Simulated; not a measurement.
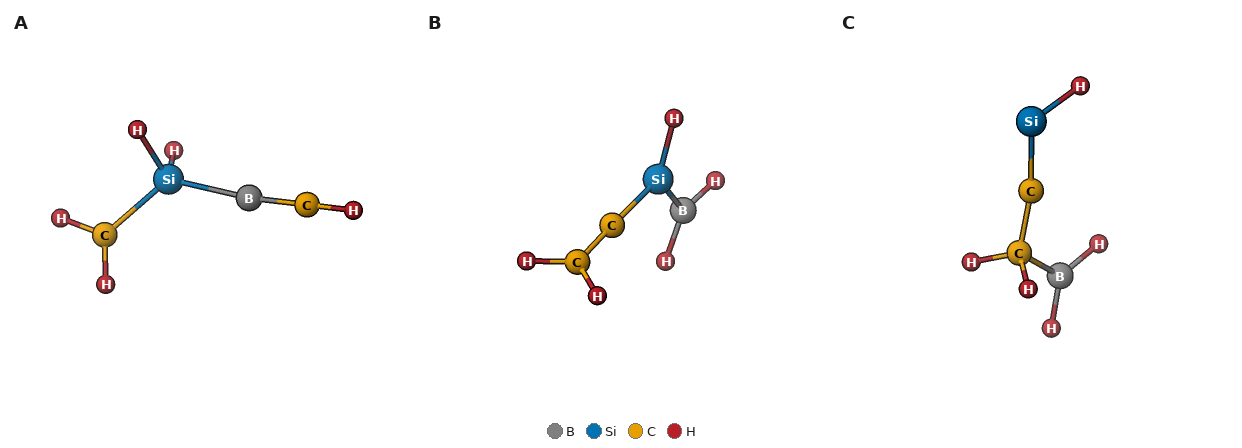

3 stationary structures of one formula. Geometries: PBE-D4/def2-SVP. Electronic energies: PBE-D4/def2-SVP, without zero-point energy. No frequency run is at hand to confirm each as a minimum. Each is one conformer, not always the lowest.

Which structure is the most stable?

B is lowest; C lies 100.9 kJ/mol above it, A lies 266.9 kJ/mol above it.

Run times: 3 timed runs behind this (inputs of 9 atoms) needed 18 to 22 s of wall time each, on 2 threads of Arm Neoverse V1. The hosts were shared with other jobs. The program was a development build.
